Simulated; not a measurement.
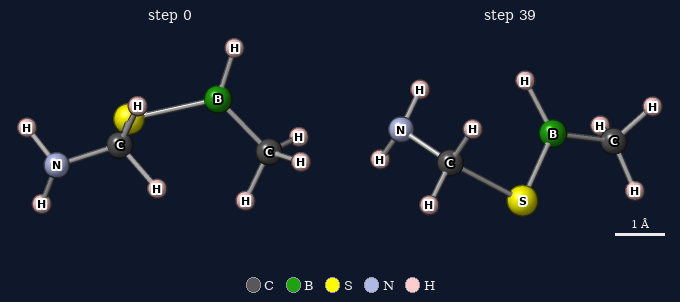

The structure of C₂H₈BNS (coarse preliminary run) before (left) and after (right) a relaxation, at one scale.

Style: ball-and-stick. Shown at a tilt.

The start comes from a force field.

The calculation used an electronic-structure code, RKS PBE-D4/def2-SVP.

Input file:
```yaml
crystal:
  periodic: [false, false, false]
  atoms:
    - {symbol: C, position_ang: [-2.055600, 0.120000, -0.893000]}
    - {symbol: B, position_ang: [-0.716500, -0.548400, -1.184200]}
    - {symbol: S, position_ang: [0.874900, 0.374200, -0.890100]}
    - {symbol: C, position_ang: [1.113600, -0.156200, 0.861000]}
    - {symbol: N, position_ang: [2.247800, 0.371600, 1.457700]}
    - {symbol: H, position_ang: [-1.937200, 1.215100, -0.540900]}
    - {symbol: H, position_ang: [-2.635500, -0.406700, -0.132900]}
    - {symbol: H, position_ang: [-2.656900, 0.214800, -1.849500]}
    - {symbol: H, position_ang: [-0.685400, -1.642800, -1.532300]}
    - {symbol: H, position_ang: [1.080300, -1.275300, 0.936400]}
    - {symbol: H, position_ang: [0.142800, 0.184600, 1.456800]}
    - {symbol: H, position_ang: [2.226200, 1.429600, 1.423400]}
    - {symbol: H, position_ang: [3.022000, 0.084900, 0.902600]}
basis:
  gaussian: {orbitals: def2-SVP}
hamiltonian: {xc: pbe, dispersion: d4}
relax: {f_tol: 0.03, max_steps: 200}
```

Command:
```bash
dft run in.yaml --threads 4 --pin off --events-out ev --progress --plain --max-ram 10444MiB
```

Question: Describe what moved and what it gained.

Answer: Over 35 accepted moves (39 points after the start) the energy falls by 130.7 kJ/mol. Largest force component: 3.5 eV/Å at the start, 0.022 eV/Å at the end. The line search rejected the trial steps at points 14, 21, 22, 25 of the run, counted from 0. The forces were under the threshold at step 23 (counted from 0), but the run went on from there. The atom that moves furthest after the best rigid fit is S3 (2.40 Å). Largest moves by element: S 2.40 Å, H 1.69 Å, N 0.91 Å, B 0.77 Å, C 0.67 Å. Among the contacts that change: B2–S3 1.863 → 1.779 Å, C4–H11 1.189 → 1.108 Å, B2–H9 1.149 → 1.224 Å, S3–C4 1.845 → 1.918 Å. Among the angles between lasting bonds that change: B2–S3–C4 96.8° → 102.7°, H10–C4–H11 103.2° → 108.4°, H7–C1–H8 110.2° → 105.1°. Among other motions, groups turn about S3–C4 by about 125°, B2–S3 by about 90°.

Run time: the run behind this (13 atoms in its input) took 42 s of wall time on 4 threads of Arm Neoverse V2. The host was shared with other jobs. The program was a development build.
